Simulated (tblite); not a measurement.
# Geometry relaxation of C5H12N2Si (part 1 of 2)

C5H12N2Si, computed with GFN2-xTB geometry optimisation, gas phase (tblite 0.8.0).

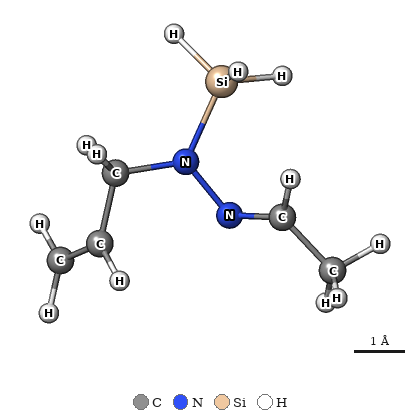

Fig. 1: The structure as given in the input (ball-and-stick view, seen at a tilt). Bond lengths as drawn: C–C 1.33 to 1.49 Å, C–H 1.09 to 1.13 Å, C–N 1.31 to 1.45 Å, H–Si 1.46 Å, N–N 1.42 Å and N–Si 1.79 Å.

**The input**
```
{"job": {"kind": "relax", "xc": "GFN2-xTB", "basis": "xTB"}, "charge": 0, "multiplicity": 1}
C     -2.621300    -1.885300     0.422100
C     -1.663100    -1.106500     0.913700
C     -1.640000     0.303700     0.479300
N     -0.398500     0.616800    -0.204000
Si    -0.045300     2.242300    -0.863100
N      0.608900    -0.374600    -0.356300
C      1.836000    -0.015200    -0.055500
C      2.991400    -0.948500    -0.169000
H     -2.632700    -2.934000     0.754000
H     -3.378500    -1.496400    -0.269500
H     -0.923400    -1.503700     1.614800
H     -2.534000     0.473600    -0.170000
H     -1.789400     0.994300     1.364900
H      0.631100     2.997400     0.194000
H     -1.312200     2.840100    -1.290800
H      0.852600     2.185100    -2.009600
H      2.036300     1.007600     0.309100
H      3.486300    -1.092200     0.817100
H      3.732900    -0.402300    -0.804900
H      2.757800    -1.891500    -0.679400
```

The first line tells a small driver script what to run in tblite; the rest is the geometry in Å.

Machine: 1 CPU thread, shared host.

Command:
```bash
OMP_NUM_THREADS=1 python <driver script> task.json out
```

**What the program printed**
```
step      E/eV     max force
  0    -662.00363    2.865
  1    -662.20271    1.934
  2    -662.29226    0.667
  3    -662.35644    0.585
  4    -662.40717    0.456
  5    -662.43232    0.470
  6    -662.46151    0.409
  7    -662.48659    0.463
  8    -662.50539    0.335
  9    -662.51772    0.239
 10    -662.53010    0.241
 11    -662.54215    0.255
 12    -662.55343    0.249
 13    -662.56161    0.235
 14    -662.56815    0.182
 15    -662.57495    0.235
 16    -662.58194    0.282
 17    -662.58800    0.247
 18    -662.59296    0.155
 19    -662.59785    0.159
 20    -662.60434    0.231
 21    -662.61309    0.247
 22    -662.62165    0.192
 23    -662.62822    0.174
 24    -662.63382    0.157
 25    -662.63866    0.174
 26    -662.64338    0.193
 27    -662.64814    0.154
 28    -662.65226    0.129
 29    -662.65554    0.111
 30    -662.65811    0.128
 31    -662.66066    0.201
 32    -662.66296    0.151
 33    -662.66524    0.115
 34    -662.66663    0.084
 35    -662.66862    0.105
 36    -662.67030    0.126
 37    -662.67179    0.089
 38    -662.67311    0.086
 39    -662.67464    0.092
 40    -662.67621    0.106
 41    -662.67756    0.108
 42    -662.67875    0.084
 43    -662.68006    0.096
 44    -662.68153    0.101
 45    -662.68297    0.100
 46    -662.68424    0.080
 47    -662.68550    0.075
 48    -662.68702    0.097
 49    -662.68881    0.099
 50    -662.69037    0.112
 51    -662.69166    0.095
 52    -662.69271    0.079
 53    -662.69409    0.077
 54    -662.69490    0.064
 55    -662.69574    0.077
 56    -662.69647    0.087
 57    -662.69753    0.087
 58    -662.69860    0.087
 59    -662.69940    0.049
 60    -662.69984    0.053
 61    -662.70018    0.063
 62    -662.70064    0.069
 63    -662.70146    0.063
 64    -662.70224    0.048
 65    -662.70285    0.051
 66    -662.70344    0.052
 67    -662.70408    0.055
 68    -662.70468    0.051
 69    -662.70517    0.064
 70    -662.70558    0.056
 71    -662.70608    0.051
 72    -662.70690    0.062
 73    -662.70766    0.060
 74    -662.70866    0.076
 75    -662.70958    0.077
 76    -662.71053    0.066
 77    -662.71141    0.081
 78    -662.71214    0.113
 79    -662.71291    0.052
 80    -662.71351    0.050
 81    -662.71391    0.043
 82    -662.71428    0.038
 83    -662.71474    0.042
 84    -662.71527    0.041
 85    -662.71587    0.056
 86    -662.71653    0.060
 87    -662.71701    0.114
 88    -662.71779    0.052
 89    -662.71838    0.033
 90    -662.71891    0.040
 91    -662.71915    0.033
 92    -662.71953    0.035
 93    -662.71990    0.042
 94    -662.72024    0.034
 95    -662.72048    0.036
 96    -662.72065    0.027
 97    -662.72078    0.023
 98    -662.72088    0.022
 99    -662.72100    0.022
100    -662.72113    0.031
101    -662.72136    0.033
102    -662.72160    0.029
103    -662.72181    0.028
104    -662.72195    0.025
105    -662.72208    0.029
106    -662.72219    0.025
107    -662.72227    0.018
108    -662.72232    0.015
109    -662.72237    0.017
110    -662.72245    0.023
111    -662.72258    0.029
112    -662.72273    0.025
113    -662.72289    0.025
114    -662.72306    0.031
115    -662.72327    0.030
116    -662.72350    0.051
117    -662.72376    0.039
118    -662.72408    0.038
119    -662.72438    0.031
120    -662.72467    0.034
121    -662.72520    0.040
122    -662.72574    0.040
123    -662.72635    0.049
124    -662.72699    0.058
125    -662.72766    0.072
126    -662.72854    0.075
127    -662.72643    0.215
128    -662.72994    0.076
129    -662.73053    0.094
130    -662.73141    0.063
131    -662.73188    0.066
132    -662.73227    0.048
133    -662.73265    0.045
134    -662.73306    0.036
135    -662.73337    0.031
136    -662.73354    0.038
137    -662.73369    0.033
138    -662.73384    0.026
139    -662.73400    0.027
140    -662.73419    0.035
141    -662.73437    0.043
142    -662.73460    0.043
143    -662.73483    0.035
144    -662.73502    0.035
145    -662.73519    0.035
146    -662.73540    0.038
147    -662.73572    0.044
148    -662.73622    0.070
149    -662.73706    0.090
150    -662.73836    0.095
151    -662.74019    0.129
152    -662.74163    0.181
153    -662.74566    0.125
154    -662.74924    0.150
155    -662.75067    0.292
156    -662.75319    0.207
157    -662.75749    0.218
158    -662.75994    0.183
159    -662.76287    0.122
160    -662.76672    0.138
161    -662.76982    0.178
162    -662.77230    0.135
163    -662.77383    0.109
164    -662.77599    0.152
165    -662.77763    0.119
166    -662.77915    0.093
167    -662.78160    0.113
168    -662.78333    0.132
169    -662.78558    0.127
170    -662.78814    0.136
171    -662.79025    0.092
172    -662.79102    0.091
173    -662.79173    0.069
174    -662.79257    0.067
175    -662.79349    0.065
176    -662.79419    0.065
177    -662.79509    0.076
178    -662.79643    0.142
179    -662.79831    0.137
180    -662.80067    0.121
181    -662.80290    0.140
182    -662.80485    0.091
183    -662.80685    0.113
184    -662.80902    0.133
185    -662.81086    0.133
186    -662.81301    0.165
187    -662.81563    0.116
188    -662.81933    0.141
189    -662.82156    0.185
190    -662.82394    0.122
191    -662.82566    0.098
192    -662.82655    0.065
193    -662.82724    0.059
194    -662.82777    0.055
195    -662.82819    0.046
196    -662.82858    0.038
197    -662.82897    0.042
198    -662.82921    0.038
199    -662.82944    0.034
200    -662.82967    0.046
201    -662.83001    0.043
202    -662.83055    0.069
203    -662.83135    0.070
204    -662.83239    0.078
205    -662.83354    0.077
206    -662.83468    0.081
207    -662.83582    0.114
208    -662.83688    0.119
209    -662.83800    0.099
210    -662.83918    0.082
211    -662.84024    0.067
212    -662.84120    0.082
213    -662.84189    0.052
214    -662.84238    0.041
215    -662.84278    0.047
216    -662.84321    0.042
217    -662.84365    0.040
218    -662.84414    0.043
219    -662.84470    0.046
220    -662.84540    0.050
221    -662.84608    0.049
222    -662.84667    0.051
223    -662.84701    0.062
224    -662.84749    0.048
225    -662.84789    0.044
226    -662.84850    0.041
227    -662.84895    0.051
228    -662.84966    0.055
229    -662.85050    0.096
230    -662.85148    0.066
231    -662.85223    0.078
232    -662.85294    0.115
233    -662.85370    0.091
234    -662.85434    0.058
235    -662.85544    0.094
236    -662.85613    0.068
237    -662.85702    0.085
238    -662.85777    0.075
239    -662.85832    0.089
240    -662.85898    0.086
241    -662.85939    0.119
242    -662.85974    0.046
243    -662.86001    0.046
244    -662.86039    0.073
245    -662.86056    0.050
246    -662.86076    0.034
247    -662.86088    0.034
248    -662.86097    0.021
249    -662.86106    0.016
250    -662.86110    0.016
251    -662.86113    0.014
252    -662.86117    0.011
253    -662.86119    0.012
254    -662.86121    0.010
```

**Trajectory as extended XYZ (Å, eV, eV/Å), 11 of the 255 frames kept, from step=0 to step=254**
```
20
Properties=species:S:1:pos:R:3:forces:R:3 step=0 energy=-662.00363
C    -2.6213   -1.8853    0.4221    0.3460  -0.6160   0.5320
C    -1.6631   -1.1065    0.9137   -0.7440  -0.7420  -0.1120
C    -1.6400    0.3037    0.4793   -0.0030   0.6940   0.1550
N    -0.3985    0.6168   -0.2040    1.5360   0.9470  -1.0610
Si   -0.0453    2.2423   -0.8631   -0.4170  -0.9320   0.5770
N     0.6089   -0.3746   -0.3563    1.2090   1.2450   1.4710
C     1.8360   -0.0152   -0.0555   -2.7550  -0.7060  -0.3490
C     2.9914   -0.9485   -0.1690    0.7130   0.7400  -0.5580
H    -2.6327   -2.9340    0.7540   -0.3920   0.5840  -0.4910
H    -3.3785   -1.4964   -0.2695    0.4490  -0.5060   0.4360
H    -0.9234   -1.5037    1.6148   -0.2280   0.3970  -0.3920
H    -2.5340    0.4736   -0.1700    0.6730   0.0450   0.1150
H    -1.7894    0.9943    1.3649    0.4320  -0.4600  -0.6070
H     0.6311    2.9974    0.1940   -0.0940   0.3050   0.0610
H    -1.3122    2.8401   -1.2908    0.0230  -0.0770   0.1790
H     0.8526    2.1851   -2.0096    0.0580  -0.2250  -0.0290
H     2.0363    1.0076    0.3091    0.0770  -0.4360  -0.1890
H     3.4863   -1.0922    0.8171   -0.5110  -0.0880  -0.6350
H     3.7329   -0.4023   -0.8049   -0.2660  -0.5040   0.3940
H     2.7578   -1.8915   -0.6794   -0.1050   0.3360   0.5040
20
Properties=species:S:1:pos:R:3:forces:R:3 step=25 energy=-662.63866
C    -2.6270   -1.9633    0.4108    0.0070   0.0510   0.0320
C    -1.6861   -1.1281    0.8140    0.0660  -0.0290  -0.0380
C    -1.5932    0.3172    0.4313   -0.0560  -0.0820   0.0310
N    -0.2929    0.7081   -0.1100   -0.0950  -0.0580  -0.0180
Si   -0.0600    2.2985   -0.7734   -0.0110  -0.0570   0.0690
N     0.6638   -0.2437   -0.0435    0.0120   0.0780  -0.0370
C     1.8861    0.0786   -0.0910    0.1060  -0.0280  -0.0060
C     2.9500   -0.9649   -0.1691    0.0140  -0.0210  -0.0030
H    -2.6644   -2.9819    0.7651    0.0380   0.0670  -0.0520
H    -3.4147   -1.6757   -0.2700    0.0760   0.0540   0.0470
H    -0.9080   -1.4645    1.4840    0.0070  -0.0130   0.0110
H    -2.3853    0.5592   -0.2842    0.0820   0.0240  -0.0610
H    -1.7690    0.9191    1.3358   -0.0320  -0.0350   0.0160
H     0.5156    3.2348    0.1954   -0.0230   0.1010   0.0830
H    -1.4013    2.7266   -1.1607    0.0410   0.0150  -0.0170
H     0.8690    2.1373   -1.8870   -0.0500   0.0180  -0.1010
H     2.2270    1.1249   -0.0848   -0.0690  -0.1420  -0.0740
H     3.3989   -1.1221    0.8136   -0.0360  -0.0350  -0.0310
H     3.7432   -0.6444   -0.8433   -0.0300   0.0480   0.0030
H     2.5432   -1.9051   -0.5361   -0.0460   0.0450   0.1450
20
Properties=species:S:1:pos:R:3:forces:R:3 step=51 energy=-662.69166
C    -2.5520   -1.9585    0.3769   -0.0090   0.0180   0.0070
C    -1.6003   -1.1351    0.7731   -0.0170  -0.0120   0.0060
C    -1.5698    0.3166    0.4123   -0.0070  -0.0490   0.0240
N    -0.2760    0.7522   -0.1134   -0.0260  -0.0300   0.0100
Si   -0.1152    2.3720   -0.7212    0.0070   0.0150  -0.0020
N     0.6847   -0.1826   -0.0185   -0.0100  -0.0420   0.0630
C     1.9114    0.0653   -0.1857   -0.0490  -0.0310  -0.0750
C     2.9039   -1.0423   -0.0911    0.0350   0.0210   0.0310
H    -2.5745   -2.9963    0.6650    0.0080   0.0460   0.0070
H    -3.3624   -1.6144   -0.2459   -0.0010  -0.0610  -0.0310
H    -0.7893   -1.4717    1.4017   -0.0140  -0.0050  -0.0250
H    -2.3461    0.5319   -0.3299    0.0340  -0.0020   0.0480
H    -1.7944    0.9009    1.3177    0.0150  -0.0100  -0.0310
H     0.4355    3.2882    0.2834    0.0310   0.0140   0.0190
H    -1.4871    2.7498   -1.0441    0.0020   0.0530  -0.0330
H     0.7383    2.3178   -1.9038    0.0050   0.0250  -0.0390
H     2.3038    1.0618   -0.4057   -0.0060   0.0690   0.0150
H     3.4108   -1.0001    0.8723    0.0330  -0.0160   0.0650
H     3.6637   -0.9403   -0.8620   -0.0090  -0.0170  -0.0750
H     2.4099   -2.0047   -0.1844   -0.0220   0.0100   0.0180
20
Properties=species:S:1:pos:R:3:forces:R:3 step=76 energy=-662.71053
C    -2.5333   -1.9857    0.3209    0.0080  -0.0060   0.0370
C    -1.6090   -1.1486    0.7519    0.0000  -0.0010  -0.0200
C    -1.5839    0.3086    0.4175   -0.0090   0.0020   0.0100
N    -0.3008    0.7507   -0.1287    0.0110  -0.0030  -0.0110
Si   -0.0967    2.3794   -0.7060    0.0100   0.0380  -0.0350
N     0.6715   -0.1650    0.0129    0.0320  -0.0190   0.0250
C     1.8910    0.0771   -0.2056    0.0110  -0.0470  -0.0070
C     2.8838   -1.0221   -0.0481    0.0410  -0.0450  -0.0020
H    -2.5357   -3.0208    0.6168   -0.0080  -0.0140  -0.0220
H    -3.3366   -1.6737   -0.3290    0.0520   0.0040   0.0180
H    -0.8070   -1.4762    1.3973   -0.0480  -0.0430  -0.0140
H    -2.3753    0.5378   -0.3010    0.0120   0.0540   0.0100
H    -1.7783    0.8683    1.3434   -0.0530   0.0330  -0.0100
H     0.5645    3.2161    0.3041   -0.0120   0.0150  -0.0060
H    -1.4478    2.8569   -0.9784   -0.0090  -0.0110   0.0290
H     0.7004    2.3410   -1.9319   -0.0190  -0.0030  -0.0100
H     2.2772    1.0530   -0.5144   -0.0180   0.0270   0.0220
H     3.5562   -0.8133    0.7863   -0.0320   0.0020  -0.0290
H     3.4921   -1.1143   -0.9478   -0.0170  -0.0150   0.0090
H     2.3626   -1.9585    0.1365    0.0460   0.0320   0.0080
```

The GFN2-xTB geometry optimisation behind this (20 atoms in its input) took 1.7 s of wall time on one thread of Arm Neoverse V2, with a peak memory of 0.18 GiB. The machine was shared with other jobs, which can slow a run.
